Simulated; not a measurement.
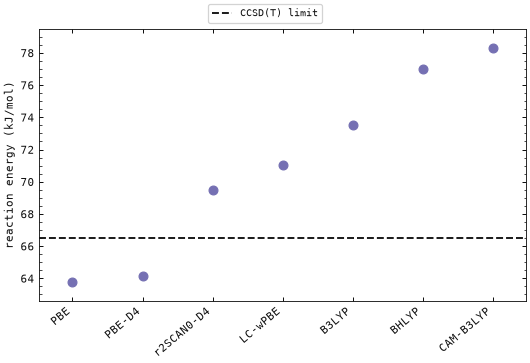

Electronic reaction energy of CH₇BFNSn (FBN[CH2][SnH3]) + CH₄Se (C[SeH]) → CH₄BFSe (C[Se]BF) + CH₇NSn (N[CH2][SnH3]) (SMILES in brackets) at several levels (functionals in def2-TZVPP unless a basis is named), isolated molecules at PBE0-D4 triple-zeta geometries, minima by their frequencies, no zero-point or thermal terms. The line is frozen-core CCSD(T) at the basis limit (MP2 extrapolated from triple and quadruple zeta, plus CCSD(T) less MP2 in a smaller set). No dispersion term is added to PBE, LC-wPBE, B3LYP, BHLYP and CAM-B3LYP. Core potentials past Kr.

Q: Which level comes closest to the line (CCSD(T) limit), and which misses most?

A: Closest PBE-D4 (64.1 kJ/mol), against 66.5 kJ/mol; farthest CAM-B3LYP (78.3 kJ/mol).

Q: What range do the values span, the line included?

A: From 63.7 kJ/mol (PBE) to 78.3 kJ/mol (CAM-B3LYP).

Known limits of this run: no scalar relativity up to krypton; outer-core shells are correlated without core-valence functions, which makes the correlated values less sure; spin-orbit coupling is left out, and with Sn it can shift these values; one conformer of each flexible molecule.
